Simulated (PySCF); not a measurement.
The calculation's input:

```
{"job": {"kind": "nmr", "xc": "PBE0", "basis": "pcSseg-1"}, "charge": 0, "multiplicity": 1}
O     -1.242308     0.688923    -2.324700
C     -1.912829     1.142144    -1.427522
C     -1.713326     0.854684    -0.005176
Si    -2.642508    -0.771061     0.391684
Si     0.168155     0.780150     0.380712
C      0.913496    -0.693753    -0.521386
C      2.197274    -1.017259    -0.561184
C      3.308992    -0.304127     0.134685
F      2.864763     0.687605     0.975001
H     -2.762353     1.819509    -1.661975
H     -2.183394     1.633176     0.598122
H     -4.075354    -0.560839     0.160475
H     -2.176454    -1.867847    -0.452586
H     -2.412413    -1.068963     1.805148
H      0.271072     0.632236     1.836289
H      0.736349     2.050709    -0.076677
H      0.234276    -1.305872    -1.097563
H      2.553223    -1.865876    -1.134416
H      3.892386    -0.999455     0.751746
H      3.975805     0.176594    -0.593105
```

Command:

```sh
OMP_NUM_THREADS=1 python probes_run.py task.json out
```

Geometry: GFN2-xTB.

All numbers below come from PBE0/pcSseg-1, SCF density, gas phase, non-relativistic (PySCF).

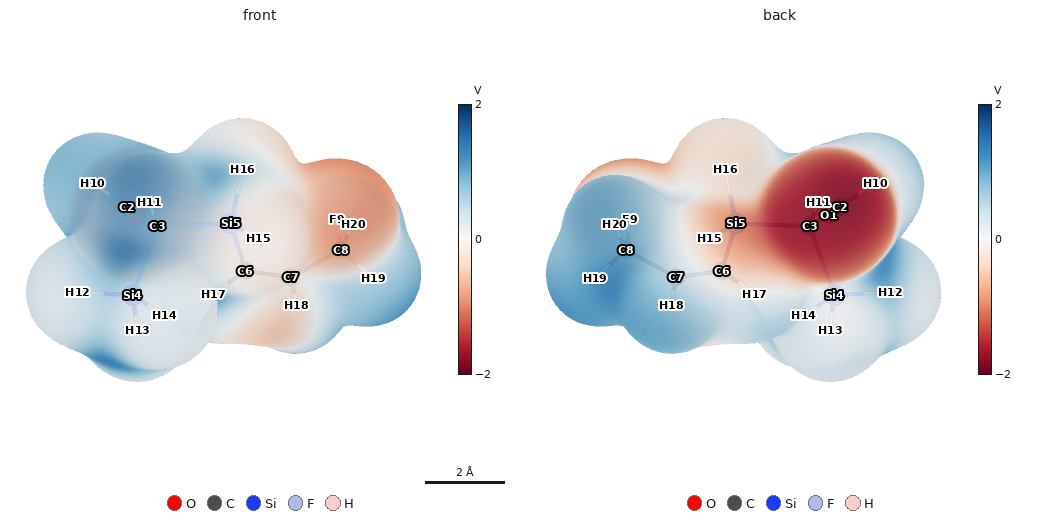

C5H11FOSi2. The electrostatic potential painted on the density surface at 0.002 e/bohr³, seen from the front and from behind; the colour scale runs from red (negative) to blue (positive).

Q: Which sites attract a positive test charge, and which a negative one?

A: A positive charge is drawn to the negative regions and a negative charge to the positive ones. The most negative region (about −1.7 V, or −39 kcal/mol for a unit charge) lies over O1, the most positive (about +1.3 V, or +30 kcal/mol for a unit charge) over Si4 and C8. O1 is a likely acceptor of a hydrogen bond.

Q: What dipole moment does the calculation give?

A: Its dipole moment is 1.45 D.

The PBE0/pcSseg-1 NMR shielding run behind this (20 atoms in its input) took 1.8 min of wall time on one thread of Arm Neoverse N1, with a peak memory of 1 GiB. The host was shared, so the time is rough.
